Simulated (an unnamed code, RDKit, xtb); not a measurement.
# C2H10N2Si2: ranking a sample of isomers, part 2 of 2

Which of a sample of isomers of C2H10N2Si2 is the most stable in the gas at 298.15 K, and what are its properties? The sample is small against all isomers, and the most stable one of this formula need not be in it.

xtb, the unnamed code and PySCF; isolated molecules.

### Step 9. The final energy

Single points at CCSD(T)/def2-SVP + MP2/def2-TZVPP - MP2/def2-SVP on the refined geometries decide the order.

c007a, CCSD(T)/def2-SVP:

Input file input.yaml:

```yaml
crystal:
  periodic: [false, false, false]
  atoms:
    - {symbol: C, position_ang: [-1.188300, 1.134033, 0.630244]}
    - {symbol: C, position_ang: [-0.606900, -1.835606, 1.028245]}
    - {symbol: N, position_ang: [1.652039, 0.041872, 0.186562]}
    - {symbol: N, position_ang: [0.138215, -0.455766, -1.617024]}
    - {symbol: Si, position_ang: [-0.076161, -0.284817, 0.121487]}
    - {symbol: Si, position_ang: [1.852870, -0.130692, -1.540155]}
    - {symbol: H, position_ang: [-1.158584, 1.293069, 1.721415]}
    - {symbol: H, position_ang: [-2.239544, 0.935491, 0.360219]}
    - {symbol: H, position_ang: [-0.878845, 2.070527, 0.140724]}
    - {symbol: H, position_ang: [-1.662862, -2.077854, 0.820658]}
    - {symbol: H, position_ang: [0.006772, -2.697707, 0.723923]}
    - {symbol: H, position_ang: [-0.511161, -1.713371, 2.120644]}
    - {symbol: H, position_ang: [2.318368, -0.047486, 0.942602]}
    - {symbol: H, position_ang: [2.297156, 1.087757, -2.293739]}
    - {symbol: H, position_ang: [2.770335, -1.240810, -1.959496]}
    - {symbol: H, position_ang: [-0.518990, -0.366712, -2.381026]}
basis:
  gaussian:
    orbitals: def2-SVP
correlation:
  method: ccsd_t
  frozen_orbitals: {C: 1, Si: 5, H: 0, "N": 1}
```

Launch:

```sh
$ dft run input.yaml --threads 4 --pin off --max-ram 7830MiB --events-out events.jsonl --progress --plain --runs-dir runs
```

Log, shortened:

```text
Warning: RAYON_NUM_THREADS=4 ignored (pool sized by the plan → 4); use --threads N
Functional definition: HF
  name "HF"
[...]
1432 factors; integrals over basis functions are off by at most 1.2e-3 eV
[...]
mean field -20901.45140981 eV, -768.1141717978 hartree, gradient 1.9e-6 eV, S^2 0.000000; 0 other end points of the search recorded, 0 dependent functions left out
14 core orbitals not correlated: weight in the atoms' cores, before any rotation towards them, 1.000 or more for the frozen orbitals, at most 0.000 for the correlated occupied ones
reference -20901.45140981 eV, -768.1141717978 hartree; 18, 18 occupied and 110, 110 virtual orbitals, 1432 factors
second order -22.07979670 eV of doubles, -0.00000000 eV of singles
cycle   1  -23.21322585 eV  change    -1.1e0 eV  update   1.0e-1
[...]
cycle   8  -23.92986742 eV  change   -9.3e-6 eV  update   2.9e-5
perturbative correction -0.70051551 eV, -0.0257434703 hartree
Total energy: -20926.08179274 eV, -769.0193216756 hartree
```

Run time: 14 s. Hardware: 4 threads of Arm Neoverse V2, shared host; peak memory 1.1 GiB.

### Step 10. c007a at MP2/def2-TZVPP

input.yaml, as its differences from that of step 9:

```diff
@@ -21,5 +21,5 @@
   gaussian:
-    orbitals: def2-SVP
+    orbitals: def2-TZVPP
 correlation:
-  method: ccsd_t
+  method: mp2
   frozen_orbitals: {C: 1, Si: 5, H: 0, "N": 1}
```

Launch:

```sh
$ dft run input.yaml --threads 4 --pin off --max-ram 7830MiB --events-out events.jsonl --progress --plain --runs-dir runs
```

Log:

```text
Warning: RAYON_NUM_THREADS=4 ignored (pool sized by the plan → 4); use --threads N
[... 2 set-up lines as earlier in the session ...]
  exchange = exact_x
  correlation = 0
2002 factors; integrals over basis functions are off by at most 1.2e-3 eV
mean field evaluation 1: about -20906.1733 eV, gradient 5.5e1 eV
mean field evaluation 2: about -20906.4806 eV, gradient 5.6e1 eV
mean field evaluation 4: about -20913.2915 eV, gradient 5.1e0 eV
mean field evaluation 8: about -20913.3921 eV, gradient 2.4e-1 eV
mean field evaluation 16: about -20913.3924 eV, gradient 2.3e-6 eV
mean field -20913.39238857 eV, -768.5529946735 hartree, gradient 2.3e-6 eV, S^2 0.000000; 0 other end points of the search recorded, 0 dependent functions left out
14 core orbitals not correlated: weight in the atoms' cores, before any rotation towards them, 1.000 or more for the frozen orbitals, at most 0.000 for the correlated occupied ones
reference -20913.39238857 eV, -768.5529946735 hartree; 18, 18 occupied and 316, 316 virtual orbitals, 2002 factors
second order -27.54237868 eV of doubles, -0.00000000 eV of singles
Total energy: -20940.93476725 eV, -769.5651584211 hartree
```

Run time: 6 s. Hardware: 4 threads of Arm Neoverse V2, shared host; peak memory 1.2 GiB.

### Step 11. c664a at CCSD(T)/def2-SVP

Input file input.yaml:

```yaml
crystal:
  periodic: [false, false, false]
  atoms:
    - symbol: C
      position_ang: [0.285442, -0.035112, -1.404593]
    - symbol: C
      position_ang: [1.688863, 0.614845, -1.406297]
    - symbol: N
      position_ang: [-1.906824, -0.452696, 0.624327]
    - symbol: N
      position_ang: [0.581455, 1.083572, 1.077620]
    - symbol: Si
      position_ang: [-0.749700, 0.671341, 0.012201]
    - symbol: Si
      position_ang: [2.179622, 0.908914, 0.399707]
    - symbol: H
      position_ang: [-2.807742, -0.142725, 0.969793]
    - symbol: H
      position_ang: [-1.637607, -1.341915, 1.032719]
    - symbol: H
      position_ang: [-1.584085, 1.858387, -0.357577]
    - symbol: H
      position_ang: [0.367917, -1.122098, -1.210962]
    - symbol: H
      position_ang: [-0.218858, 0.055470, -2.382410]
    - symbol: H
      position_ang: [1.644914, 1.603624, -1.898304]
    - symbol: H
      position_ang: [2.429042, 0.022284, -1.970885]
    - symbol: H
      position_ang: [3.033783, 2.125611, 0.588184]
    - symbol: H
      position_ang: [2.948957, -0.243682, 0.980344]
    - symbol: H
      position_ang: [0.424910, 1.409556, 2.027295]
basis:
  gaussian:
    orbitals: def2-SVP
total_charge: 0
correlation:
  method: ccsd_t
  frozen_orbitals: {C: 1, Si: 5, H: 0, "N": 1}
```

Launch:

```sh
$ dft run input.yaml --threads 4 --pin off --max-ram 7830MiB --events-out events.jsonl --progress --plain --runs-dir runs
```

Log, shortened:

```text
Warning: RAYON_NUM_THREADS=4 ignored (pool sized by the plan → 4); use --threads N
[... 2 set-up lines as earlier in the session ...]
[...]
1432 factors; integrals over basis functions are off by at most 1.1e-3 eV
[...]
mean field -20900.95387824 eV, -768.0958878500 hartree, gradient 2.6e-6 eV, S^2 0.000000; 0 other end points of the search recorded, 0 dependent functions left out
14 core orbitals not correlated: weight in the atoms' cores, before any rotation towards them, 1.000 or more for the frozen orbitals, at most 0.000 for the correlated occupied ones
reference -20900.95387824 eV, -768.0958878500 hartree; 18, 18 occupied and 110, 110 virtual orbitals, 1432 factors
second order -22.10132012 eV of doubles, -0.00000000 eV of singles
cycle   1  -23.26081174 eV  change    -1.2e0 eV  update   1.0e-1
[...]
cycle   9  -23.98684261 eV  change    2.8e-6 eV  update   1.4e-5
perturbative correction -0.70814971 eV, -0.0260240219 hartree
Total energy: -20925.64887057 eV, -769.0034120791 hartree
```

It took 14 s on 4 threads of Arm Neoverse V2, shared host; peak memory 1.1 GiB.

### Step 12. The ranking

Energies in kcal/mol from c007a; G adds the thermal terms to the CCSD(T)/def2-SVP + MP2/def2-TZVPP - MP2/def2-SVP energy. The columns left of the relaxed level are at the tight-binding geometries.

| label | SMILES | spin | GFN2-xTB | HF/STO-3G | r2SCAN-D4/def2-SVP | r2SCAN-D4/def2-SVP, relaxed | HF/def2-SVP | MP2/def2-SVP | CCSD(T)/def2-SVP + MP2/def2-TZVPP - MP2/def2-SVP | G | share at equilibrium | T1 |
| --- | --- | --- | --- | --- | --- | --- | --- | --- | --- | --- | --- | --- |
| c007a | [CH3][Si]1([CH3])[NH][SiH2][NH]1 ‡ | singlet | 0.0 | 0.0 | 0.0 | 0.0 | 0.0 | 0.0 | 0.0 | 0.0 | 100.0 % | 0.010 |
| c664a | N[Si@@H]1CC[SiH2]N1 | singlet | -0.7 | 0.8 | 9.7 | 11.3 | 11.5 | 11.0 | 13.8 | 15.0 | < 0.1 % | 0.011 |
| c569c | [CH3][CH2][N]1[SiH2][NH][SiH2]1 ‡ | singlet | -14.6 | 25.4 | 28.7 | 27.8 | 23.5 | 24.9 | 30.4 | 29.6 | < 0.1 % | 0.010 |

‡ marks the bonded skeleton alone, with all bonds drawn single: no Lewis structure was assigned that passes a check against the bond lengths.

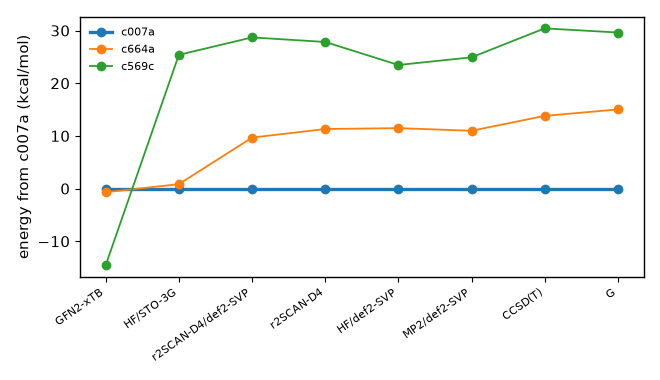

The finalists at each level, measured from c007a.

Lowest found: c007a, `[CH3][Si]1([CH3])[NH][SiH2][NH]1` ‡, a singlet. Bond lengths: C1–Si5 1.873 Å, C2–Si5 1.873 Å, N3–Si5 1.760 Å, N4–Si5 1.760 Å, N3–Si6 1.747 Å, N4–Si6 1.747 Å, C1–H7 1.103 Å, C1–H8 1.103 Å, C1–H9 1.101 Å, C2–H10 1.103 Å, C2–H11 1.101 Å, C2–H12 1.103 Å, N3–H13 1.012 Å, Si6–H14 1.500 Å, Si6–H15 1.500 Å, N4–H16 1.012 Å. Some angles: C1–Si5–C2 109.1°, C1–Si5–N3 115.6°, C1–Si5–N4 114.5°, C2–Si5–N3 114.5°, C2–Si5–N4 115.6°, N3–Si5–N4 86.3°, Si5–N3–Si6 93.3°, Si5–N4–Si6 93.3°, N3–Si6–N4 87.1°, Si5–C1–H7 111.2°.

```xyz
16

C    -1.1883    1.1340    0.6302
C    -0.6069   -1.8356    1.0282
N     1.6520    0.0419    0.1866
N     0.1382   -0.4558   -1.6170
Si   -0.0762   -0.2848    0.1215
Si    1.8529   -0.1307   -1.5402
H    -1.1586    1.2931    1.7214
H    -2.2395    0.9355    0.3602
H    -0.8788    2.0705    0.1407
H    -1.6629   -2.0779    0.8207
H     0.0068   -2.6977    0.7239
H    -0.5112   -1.7134    2.1206
H     2.3184   -0.0475    0.9426
H     2.2972    1.0878   -2.2937
H     2.7703   -1.2408   -1.9595
H    -0.5190   -0.3667   -2.3810
```

‡ marks the bonded skeleton alone, with all bonds drawn single: no Lewis structure was assigned that passes a check against the bond lengths.

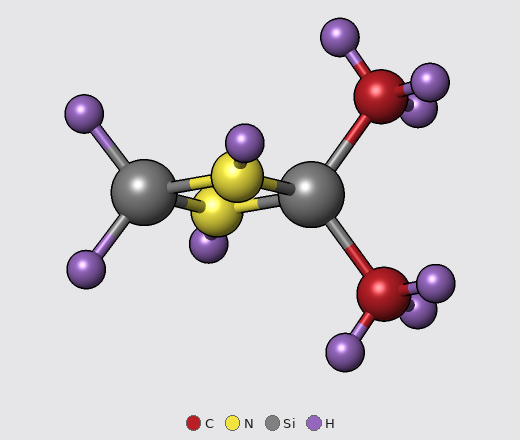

The lowest structure found, seen from a chosen angle (carbon red, nitrogen yellow, silicon grey, hydrogen purple).

### Step 13. Summary of results

This closing draws on all 2 parts.

| quantity | value |
| --- | --- |
| lowest structure found | [CH3][Si]1([CH3])[NH][SiH2][NH]1 ‡, singlet |
| next finalist | N[Si@@H]1CC[SiH2]N1, singlet, 15.0 kcal/mol higher in G |
| share at equilibrium, among the finalists | 100.0 % |
| funnel | 23 starts, 20 minima at GFN2-xTB, 11 screening runs, 3 relaxed, 3 ranked |

The search ends on `[CH3][Si]1([CH3])[NH][SiH2][NH]1` ‡. Among the finalists first place is clear (15.0 kcal/mol); structures outside the list aren't covered. HF/STO-3G, r2SCAN-D4/def2-SVP, r2SCAN-D4/def2-SVP, relaxed, HF/def2-SVP and MP2/def2-SVP already put its bonding pattern lowest among the structures in one piece; GFN2-xTB favours the singlet [CH3][CH2][N]1[SiH2][NH][SiH2]1 ‡. One minimum inside the window was never screened. The search is not exhaustive (a finite list of starts, one conformer a finalist), so a lower isomer can't be ruled out. Only 9 drawn patterns were tried, so whole families of isomers are missing, and the result ranks this sample alone.

‡ marks the bonded skeleton alone, with all bonds drawn single: no Lewis structure was assigned that passes a check against the bond lengths.
